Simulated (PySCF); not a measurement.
Run report: C5H10OS, geometry relaxation

- system: C5H10OS
- method: PBE0-D3(BJ)/def2-SVP geometry optimisation from a GFN2-xTB Hessian, gas phase (PySCF 2.14.0)

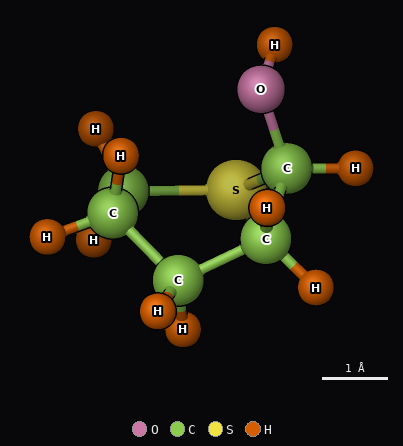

Fig. 1: The input geometry (ball-and-stick view, seen at a tilt). Bond lengths as drawn: C–C 1.52 to 1.53 Å, C–H 1.09 to 1.10 Å, C–O 1.39 Å, C–S 1.83 to 1.84 Å and H–O 0.96 Å.

Input
```
{"job": {"kind": "geom", "xc": "PBE0", "basis": "def2-SVP", "d3": "d3bj", "grid": 1, "maxiter": 40}, "charge": 0, "multiplicity": 1}
O     -0.233869    -1.029131     1.788066
C     -1.084944    -0.724090     0.727451
C     -1.107663     0.791536     0.519001
C     -0.084161     1.274968    -0.511174
C      1.214570     0.482105    -0.386239
C      1.079110    -0.883422    -1.044700
S     -0.585235    -1.609793    -0.803187
H     -0.224047    -1.982818     1.931575
H     -2.099420    -1.101251     0.918714
H     -0.887851     1.235517     1.492075
H     -2.108991     1.097267     0.215786
H      0.101684     2.338086    -0.355504
H     -0.484488     1.147272    -1.519574
H      2.036786     1.014603    -0.868761
H      1.457425     0.364321     0.671076
H      1.811800    -1.591913    -0.657857
H      1.192296    -0.811229    -2.126657
```

The first line tells a small driver script what to run in PySCF; the rest is the geometry in Å.

Hardware: 1 CPU thread, shared host.

Launched with:
```bash
OMP_NUM_THREADS=1 python <driver script> task.json out
```

What the program printed
```
step      E/eV     max force
  0    -18209.94473   0.6355
  1    -18209.99196   0.5756
  2    -18209.99002   0.5334
  3    -18209.99629   0.0427
  4    -18209.99723   0.0465
  5    -18209.99745   0.2002
  6    -18209.99783   0.0204
```

Trajectory as extended XYZ (Å, eV, eV/Å), 6 of the 7 frames kept, from step=0 to step=6
```
17
Properties=species:S:1:pos:R:3:forces:R:3 step=0 energy=-18209.94473
O    -0.2339   -1.0291    1.7881    0.1320   0.2480   0.3570
C    -1.0849   -0.7241    0.7275    0.2410  -0.2080  -0.2090
C    -1.1077    0.7915    0.5190    0.3790  -0.3170  -0.3270
C    -0.0842    1.2750   -0.5112    0.1450  -0.2540   0.5300
C     1.2146    0.4821   -0.3862   -0.3080   0.0750  -0.3710
C     1.0791   -0.8834   -1.0447   -0.4150  -0.0150   0.4810
S    -0.5852   -1.6098   -0.8032   -0.2570  -0.1440  -0.0460
H    -0.2240   -1.9828    1.9316   -0.0600   0.0170  -0.1940
H    -2.0994   -1.1013    0.9187   -0.2360  -0.0450  -0.0350
H    -0.8879    1.2355    1.4921   -0.0430   0.1570   0.3250
H    -2.1090    1.0973    0.2158   -0.3340   0.1000  -0.0280
H     0.1017    2.3381   -0.3555    0.0300   0.3650  -0.0100
H    -0.4845    1.1473   -1.5196   -0.1290   0.0420  -0.3200
H     2.0368    1.0146   -0.8688    0.2950   0.1590  -0.0940
H     1.4574    0.3643    0.6711    0.1440  -0.0420   0.2640
H     1.8118   -1.5919   -0.6579    0.3110  -0.1560   0.0250
H     1.1923   -0.8112   -2.1267    0.1030   0.0180  -0.3480
17
Properties=species:S:1:pos:R:3:forces:R:3 step=1 energy=-18209.99196
O    -0.2323   -0.9684    1.8205    0.0920  -0.5680  -0.0150
C    -1.0869   -0.7301    0.7375   -0.1110   0.0510   0.0440
C    -1.1387    0.7771    0.4856   -0.0350   0.0760   0.1540
C    -0.0564    1.2950   -0.4688   -0.0650  -0.0020  -0.0920
C     1.2183    0.4630   -0.3907   -0.0030   0.0340   0.0240
C     1.0443   -0.9089   -1.0371    0.0440  -0.0560  -0.0240
S    -0.6032   -1.6616   -0.7581    0.0240   0.0300   0.0720
H    -0.1020   -1.9341    1.8767   -0.0750   0.5510  -0.0380
H    -2.1064   -1.1085    0.9480    0.0150   0.0200  -0.0360
H    -1.0367    1.2515    1.4827   -0.0370  -0.0790  -0.1920
H    -2.1385    1.0419    0.1001    0.1120  -0.0360   0.0480
H     0.1584    2.3525   -0.2413   -0.0240  -0.0680  -0.0290
H    -0.4362    1.2639   -1.5095    0.0560   0.0340   0.1410
H     2.0499    0.9776   -0.8977    0.0070   0.0030  -0.0100
H     1.5054    0.3406    0.6653   -0.0050  -0.0090  -0.0340
H     1.8203   -1.6088   -0.6906   -0.0130   0.0190  -0.0270
H     1.1337   -0.8306   -2.1325    0.0180  -0.0010   0.0130
17
Properties=species:S:1:pos:R:3:forces:R:3 step=2 energy=-18209.99002
O    -0.2402   -0.9920    1.8194   -0.1080   0.5070  -0.0750
C    -1.0858   -0.7371    0.7333    0.0120   0.0200   0.0350
C    -1.1244    0.7713    0.4979   -0.0280   0.0230   0.0280
C    -0.0615    1.2933   -0.4710   -0.0090   0.0200  -0.0940
C     1.2232    0.4763   -0.4091    0.0470  -0.0120   0.0900
C     1.0572   -0.9061   -1.0395    0.0700  -0.0170  -0.0770
S    -0.5885   -1.6629   -0.7623    0.0100   0.0350   0.0000
H    -0.2040   -1.9396    1.9316    0.0880  -0.5240   0.0470
H    -2.1111   -1.1094    0.9233    0.0230   0.0030   0.0150
H    -1.0001    1.2325    1.4918   -0.0070  -0.0080  -0.0110
H    -2.1270    1.0495    0.1394    0.0170  -0.0030  -0.0130
H     0.1427    2.3541   -0.2523    0.0000  -0.0490  -0.0040
H    -0.4535    1.2584   -1.5040    0.0210   0.0070   0.0540
H     2.0439    0.9973   -0.9317   -0.0490  -0.0290   0.0260
H     1.5289    0.3621    0.6445   -0.0230   0.0120  -0.0690
H     1.8390   -1.5962   -0.6845   -0.0490   0.0240  -0.0070
H     1.1543   -0.8394   -2.1365   -0.0140  -0.0080   0.0560
17
Properties=species:S:1:pos:R:3:forces:R:3 step=4 energy=-18209.99723
O    -0.2363   -0.9734    1.8232   -0.0340   0.0170   0.0010
C    -1.0890   -0.7296    0.7406    0.0130   0.0030   0.0010
C    -1.1366    0.7757    0.4902   -0.0130   0.0220   0.0220
C    -0.0572    1.2918   -0.4671   -0.0130   0.0100  -0.0090
C     1.2210    0.4645   -0.3951   -0.0010  -0.0020  -0.0090
C     1.0505   -0.9090   -1.0415    0.0080  -0.0090   0.0030
S    -0.5949   -1.6640   -0.7507    0.0080   0.0030   0.0010
H    -0.1302   -1.9297    1.8932    0.0180  -0.0090  -0.0110
H    -2.1101   -1.1070    0.9402   -0.0010   0.0000   0.0020
H    -1.0363    1.2499    1.4819   -0.0050  -0.0170  -0.0430
H    -2.1341    1.0405    0.1060    0.0360  -0.0110   0.0120
H     0.1556    2.3486   -0.2419   -0.0030  -0.0200  -0.0020
H    -0.4385    1.2651   -1.5032    0.0110   0.0030   0.0240
H     2.0485    0.9833   -0.9053    0.0000   0.0000  -0.0020
H     1.5136    0.3404    0.6582    0.0000  -0.0010   0.0030
H     1.8323   -1.6053   -0.7015   -0.0210   0.0120  -0.0050
H     1.1348   -0.8297   -2.1372   -0.0030   0.0000   0.0100
17
Properties=species:S:1:pos:R:3:forces:R:3 step=5 energy=-18209.99745
O    -0.2439   -0.9686    1.8282    0.0290  -0.1980  -0.0050
C    -1.0929   -0.7282    0.7418   -0.0070   0.0030   0.0090
C    -1.1394    0.7761    0.4886   -0.0010   0.0070  -0.0080
C    -0.0562    1.2918   -0.4645   -0.0020   0.0090  -0.0080
C     1.2207    0.4625   -0.3936    0.0000  -0.0010   0.0070
C     1.0481   -0.9112   -1.0384    0.0060  -0.0020  -0.0080
S    -0.5958   -1.6678   -0.7442    0.0090   0.0100   0.0080
H    -0.1019   -1.9258    1.8709   -0.0260   0.1860   0.0000
H    -2.1148   -1.1054    0.9397    0.0060   0.0030  -0.0010
H    -1.0444    1.2514    1.4789    0.0000  -0.0010  -0.0060
H    -2.1342    1.0395    0.0997    0.0020   0.0010  -0.0010
H     0.1590    2.3471   -0.2350   -0.0020  -0.0120  -0.0020
H    -0.4346    1.2708   -1.5015    0.0040  -0.0020   0.0160
H     2.0479    0.9799   -0.9063   -0.0060  -0.0040   0.0040
H     1.5152    0.3396    0.6597   -0.0050   0.0000  -0.0070
H     1.8301   -1.6072   -0.6999   -0.0060   0.0020  -0.0030
H     1.1302   -0.8326   -2.1341   -0.0010   0.0000   0.0050
17
Properties=species:S:1:pos:R:3:forces:R:3 step=6 energy=-18209.99783
O    -0.2392   -0.9679    1.8267   -0.0040  -0.0200   0.0010
C    -1.0906   -0.7285    0.7423   -0.0060   0.0030   0.0030
C    -1.1397    0.7756    0.4874   -0.0010   0.0050   0.0050
C    -0.0555    1.2919   -0.4643   -0.0030   0.0010  -0.0010
C     1.2207    0.4616   -0.3928   -0.0010   0.0000  -0.0020
C     1.0476   -0.9104   -1.0410    0.0000   0.0000  -0.0030
S    -0.5956   -1.6674   -0.7450    0.0050   0.0020   0.0030
H    -0.1077   -1.9226    1.8805    0.0000   0.0190  -0.0040
H    -2.1116   -1.1065    0.9424    0.0020   0.0020  -0.0010
H    -1.0477    1.2526    1.4773   -0.0010  -0.0040  -0.0100
H    -2.1344    1.0362    0.0959    0.0080  -0.0020   0.0020
H     0.1601    2.3466   -0.2338   -0.0010  -0.0050   0.0000
H    -0.4331    1.2715   -1.5012    0.0030   0.0000   0.0060
H     2.0490    0.9793   -0.9029    0.0000  -0.0010  -0.0010
H     1.5131    0.3360    0.6605   -0.0010  -0.0010   0.0000
H     1.8298   -1.6074   -0.7055   -0.0010   0.0010  -0.0010
H     1.1277   -0.8287   -2.1366    0.0000   0.0000   0.0020
```

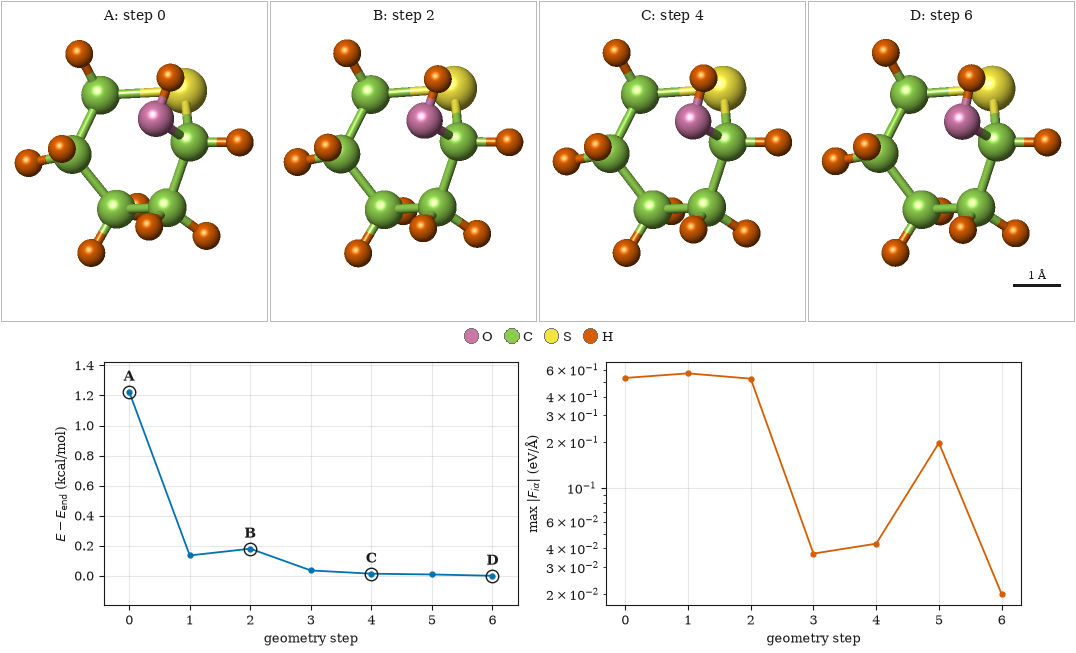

Fig. 2: Frames of the relaxation (ball-and-stick view, seen at a tilt) above the curves, on which the letters mark them (steps are counted from 0).

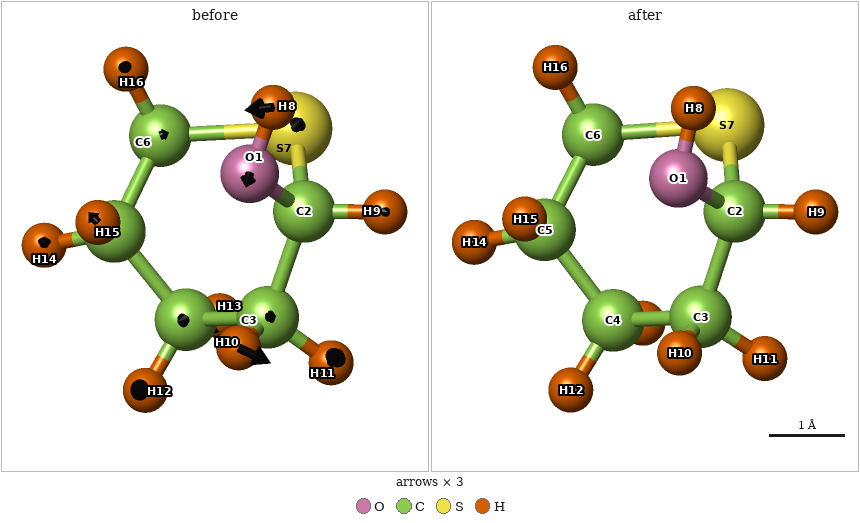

Fig. 3: Before (left) and after (right) the relaxation, at one scale (ball-and-stick view, seen at a tilt). The black arrows give the displacements, magnified 3 times. The energy falls by 1.22 kcal/mol in 6 geometry steps. Largest force component: 0.53 eV/Å at the start, 0.02 eV/Å at the end. H10 moves most after the best rigid fit: 0.16 Å. By element the largest moves are H 0.16 Å, S 0.08 Å, O 0.07 Å, C 0.06 Å. Among the contacts that change: C3–H10 1.092 → 1.103 Å, C2–S7 1.838 → 1.827 Å, C2–H9 1.099 → 1.107 Å, O1–C2 1.394 → 1.399 Å. Among the angles that change: C2–O1–H8 109.6° → 107.2°. (Atoms are counted from 1 in the order of the input.)

Results in brief

```json
{"quantity": "outcome", "value": "converged"}
{"quantity": "total energy", "value": "−669.205083 hartree"}
{"quantity": "wall time", "value": "61 s"}
{"quantity": "peak memory", "value": "0.62 GiB"}
```

Hardware used: one thread of Arm Neoverse V2. The machine was shared with other jobs.
